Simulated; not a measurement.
# Ta2C: a trial structure relaxed, part 2 of 2

The task: take a trial cell of Ta2C to zero force and stress.

DFT PBE, scalar-relativistic, plane waves, PAW. The steps go on from the part before.

## Step 4: Final relaxation

The end of the coarse run is the new start.

File input.yaml:

```yaml
crystal:
  lattice:
    - [3.5577421878, -1.58e-07, 0.0]
    - [-1.7788709573, 3.076937012, 0.0]
    - [0.0, 0.0, 26.5663424]
  atoms:
    - { symbol: Ta, position: [0.5729003132, 0.1458006263, 0.2872583117] }
    - { symbol: Ta, position: [0.9066687908, 0.8133375817, 0.3532328429] }
    - { symbol: C, position: [-0.093447109, -0.186894218, 0.2737578284] }
  periodic: [true, true, false]
basis:
  ecutwfc: 420
kpoints:
  mp_grid: { grid: [12, 12, 1] }
hamiltonian:
  xc: pbe
scf:
  occupations: { method: gaussian, width: 0.01 }
output:
  forces: true
  stress: true
  eigenvalues: true
  write_density: true
  write_potential: true
  elf: true
  volumetric_format: npy
relax:
  adjacent_minimum: "off"
  f_tol: 0.01
  max_steps: 80
  cell: { stress_2d_tol: 0.02 }
```

The run is started by

```sh
$ dft run input.yaml --threads 1 --pin off --max-ram 2560MiB --backend cpu --events-out ev --progress --plain --runs-dir out
```

Standard output, cut to the lines that bear on the results:

```text
Warning: crystal.periodic: the lattice vector that does not repeat stood 0.000° off the slab's normal, 26.566 Å along it as the deck builds it. The run solves the slab on a vector along the normal, 28.023 Å long, with every atom where it was (on the deck's vector they left 24.45 Å outside [...]
Warning: RAYON_NUM_THREADS=1 ignored (pool sized by the plan → 1); use --threads N
[...]
Pseudopotentials: kind: paw
Pseudopotential: Ta, paw, valence charge 13, recommended cutoff 420 eV (normal), Ta.paw
Pseudopotential: C, paw, valence charge 4, recommended cutoff 420 eV (normal), C.paw
Functional definition: PBE
[...]
Crystal: 3 atoms, lattice volume = 306.763 Å³
Basis set: ecut = 420 eV, 5939 PW (Γ), exchange–correlation on 48×48×384 points (8 copies of the dense FFT grid, shifted against one another)
Bands: 19, of which v1, the nominal top of the filled ones, is band 15 counted from 1 (14 counted from 0)
Symmetry: 2 space group operations
Space group: Cm (ITA 8), of the structure as read, at distance tolerance 6.7e-5 Å
k-points: 43 of 144 (time reversal used)
[...]
WARN: The output density's exchange-correlation potential varies sharply where the density is thin. Do not read a vacuum level from v_tot or v_xc, or from such a field of the output density. On a cell that repeats whose density bears no net charge and no dipole along the vacuum's axis use [...]
Fermi energy:    -3.628821 eV
[...]
--- Forces (eV/Å), atoms counted from 1 ---
  atom   1  Ta     0.00000000     0.00092748     0.00091036
  atom   2  Ta     0.00000000     0.00022957    -0.00114735
  atom   3  C     -0.00000000    -0.00115715     0.00023658
[...]
--- 2D stress c σ (N/m, compression-positive) ---
       -0.012198       0.000000       0.000000
        0.000000       0.009699       0.000000
        0.000000       0.000000      -0.000000
  P = ½ c Tr σ = -0.0012 N/m
--- Band table (eV; the first three rows and the last of 43) ---
[... band rows left out ...]
[...]
  ° read free of the cell's end (the report's vacuum.weakly_bound_levels)
--- Relaxed structure (4 steps of the walk, 3 accepted, 1 SCFs on fresh bases) ---
  F+E_penalty+E_count = -20112.46991004 eV   max|allowed force component| = 1.157e-3 eV/Å   (the final SCF, on the basis selected at the relaxed cell)
  cell:  # Å, volume = 306.8434 Å³
    - [3.5568544458332596, -1.5793320858459845e-7, 2.5184328407077248e-82]
    - [-1.7784270862231837, 3.078508367989796, -1.2718457345111415e-82]
    - [1.9836552747286885e-81, -1.1502038019386684e-83, 28.02272089490393]
  atoms:
    - { symbol: Ta, position: [0.5731061495781261, 0.14621229915625245, 0.2722140317898258] }
    - { symbol: Ta, position: [0.906490799533167, 0.8129815990663344, 0.33490816480193564] }
    - { symbol: C, position: [-0.09347495411129332, -0.18694990822258667, 0.2596120371152418] }
```

Wall time 5.5 min (1 thread of Intel Xeon at 2.50GHz (Skylake/Cascade Lake), shared host); peak memory 0.61 GiB.

Step by step:

| step | energy from step 1 (eV/cell) | largest force component (eV/Å) | area (Å²) |
| --- | --- | --- | --- |
| 1 | 0.0000 | 0.0738 | 10.947 |
| 2 | 0.0001 | 0.0818 | 10.958 |
| 3 | -0.0002 | 0.0035 | 10.948 |
| 4 | -0.0002 | 0.0011 | 10.950 |
| 5 | -0.0002 | 0.0012 | 10.950 |

Step 1 is the start. The plane-wave basis is chosen anew at step 5, where the geometry repeats and the energy can jump. Not accepted: step 2. The program itself set the box along c to 28.0 Å, to cut off the images.

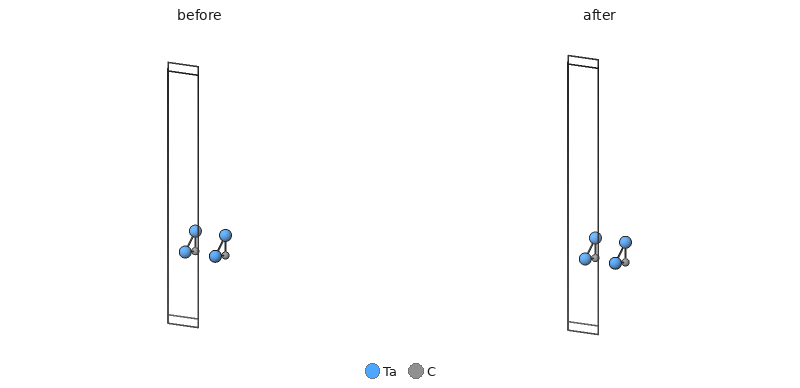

The sheet before (left) and after (right) the relaxation, at one scale.

|  | before | after |
| --- | --- | --- |
| a (Å) | 3.558 | 3.557 |
| b (Å) | 3.554 | 3.555 |
| γ (°) | 120.0 | 120.0 |
| area (Å²/atom) | 3.65 | 3.65 |
| thickness between outermost nuclei (Å) | 2.11 | 2.11 |
| shortest distance (Å) | 2.083 | 2.083 |
| layer group | p3m1 (No. 69) | p3m1 (No. 69) |

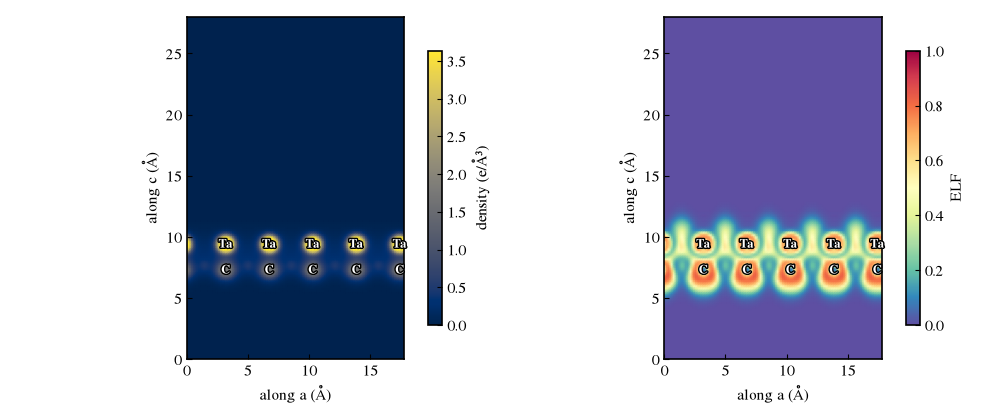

Density (left) and ELF (right) in a lattice plane of the grid's cell (edges 3.56 and 28.02 Å, at 0.813 of the third edge), which holds Ta and C. Only atoms in the plane are labelled; the density scale stops at 3.63 e/Å³. Both are smooth fields of the valence electrons: close to the nuclei they are not physical.

The highest ELF values outside the cores: 0.83 beside C, off the lines to its neighbours, 0.8 Å from C; 0.70 between the atoms, 2.0 Å from Ta.

## Step 5: Changed: hubbard.sites [{species: Ta, l: d, u_eff: 3.0}], hubbard.double_counting fll, dispersion d3bj

File input.yaml:

```yaml
crystal:
  lattice:
    - [3.5568544458, -1.579e-07, 0.0]
    - [-1.7784270862, 3.078508368, 0.0]
    - [0.0, 0.0, 28.0227208949]
  atoms:
    - { symbol: Ta, position: [0.5731061496, 0.1462122992, 0.2722140318] }
    - { symbol: Ta, position: [0.9064907995, 0.8129815991, 0.3349081648] }
    - { symbol: C, position: [-0.0934749541, -0.1869499082, 0.2596120371] }
  periodic: [true, true, false]
basis:
  ecutwfc: 420
kpoints:
  mp_grid: { grid: [12, 12, 1] }
hamiltonian:
  xc: pbe
  hubbard: { sites: [{ species: Ta, l: d, u_eff: 3.0 }], double_counting: fll }
  dispersion: d3bj
scf:
  occupations: { method: gaussian, width: 0.01 }
output:
  forces: true
  eigenvalues: true
  stress: true
```

The run is started by

```sh
$ dft run input.yaml --threads 1 --pin off --max-ram 2560MiB --backend cpu --events-out ev --progress --plain --runs-dir out
```

Standard output, cut to the lines that bear on the results:

```text
Warning: RAYON_NUM_THREADS=1 ignored (pool sized by the plan → 1); use --threads N
Ta: projections on atomic orbitals take those of the free atom [Kr 4d10 4f14] 5s2 5p6 5d3 6s2, of charge +0.00 (hamiltonian.pseudopotentials.projection_atoms); the dataset's partial waves leave at most 6.0e-5 of an orbital's norm unspanned inside its sphere
C: projections on atomic orbitals take those of the free atom [He] 2s2 2p2, of charge +0.00 (hamiltonian.pseudopotentials.projection_atoms); the dataset's partial waves leave at most 3.7e-9 of an orbital's norm unspanned inside its sphere
[...]
[... 4 set-up lines as earlier in the session ...]
[...]
Crystal: 3 atoms, lattice volume = 306.843 Å³
[...]
SCF converged after 18 iterations
Free energy (F): -20106.462050 eV
[...]
E sigma→0 (E₀):  -20106.462050 eV
Fermi energy:    -3.434916 eV
[...]
--- Forces (eV/Å), atoms counted from 1 ---
  atom   1  Ta     0.00000000     0.00187149    -0.78255673
  atom   2  Ta    -0.00000000    -0.00012144     0.99732538
  atom   3  C     -0.00000000    -0.00174999    -0.21457066
[...]
--- 2D stress c σ (N/m, compression-positive) ---
       -0.052168       0.000000       0.000000
        0.000000      -0.030058       0.000000
        0.000000       0.000000       0.000000
  P = ½ c Tr σ = -0.0411 N/m
--- Band table (eV; the first three rows and the last of 43) ---
  k-point 0: bands = ["-71.5358", "-70.9955", "-38.5075", "-37.9673", "-37.9666", "-37.5045", "-37.5044", "-37.4174", "-15.0042", "-8.0319", "-7.6451", "-7.6428", "-6.3670", "-4.4347", "-4.4307", "-3.3730", "-1.0363", "-1.0314", "-0.8686"]
[...]
  the weakly bound empty levels are not read free of the cell's end (hubbard_term)
Occupation matrices written to <dir>
```

Wall time 2 min (1 thread of Intel Xeon at 2.50GHz (Skylake/Cascade Lake), shared host); peak memory 0.68 GiB.

| run | ending | energy change | gap (eV) | force (eV/Å) | cycles | time |
| --- | --- | --- | --- | --- | --- | --- |
| step 4 | converged | 0 | 0.06 | 0.00 | - | 5.5 min |
| variant | converged | +2.00 eV/atom (Hubbard term changed: no physical gain or loss) (dispersion and other settings together) | 0.12 | 1.00 | 18 | 2 min |

Changing the Hubbard U, double counting of the Hubbard term and dispersion term moves the energy by +2.00 eV/atom, and the gap on the mesh goes from 0.06 to 0.12 eV and the largest force goes from 0.00 to 1.00 eV/Å. The U term adds an energy of its own, so the shift says nothing about which run is better.

## Step 6: Outcome

The summary covers parts 1 to 2. Changes of volume or cell count from the first structure of part 1.

| quantity | value |
| --- | --- |
| symmetry at the end (tolerance 0.02 Å) | layer group p3m1 (No. 69) |
| relaxed cell | a = 3.557 Å, b = 3.555 Å, γ = 120.0° |
| area | 3.65 Å²/atom |
| thickness between outermost nuclei | 2.11 Å |
| energy over the elements | +0.99 eV/atom |
| gap on the mesh | 0.06 eV |

What this shows: The symmetry goes from layer group cm11 (No. 13) to layer group p3m1 (No. 69) (read at 0.02 Å; 0.001 Å gives cm11 (No. 13)), and the area per atom shrinks by 37.4 % from the first guess. The formation energy is positive, so the separate elements lie lower. No finished test with a distortion of lower symmetry is shown, so the end may be a saddle point. These runs have no spin-orbit coupling; with Ta it would split and shift bands.
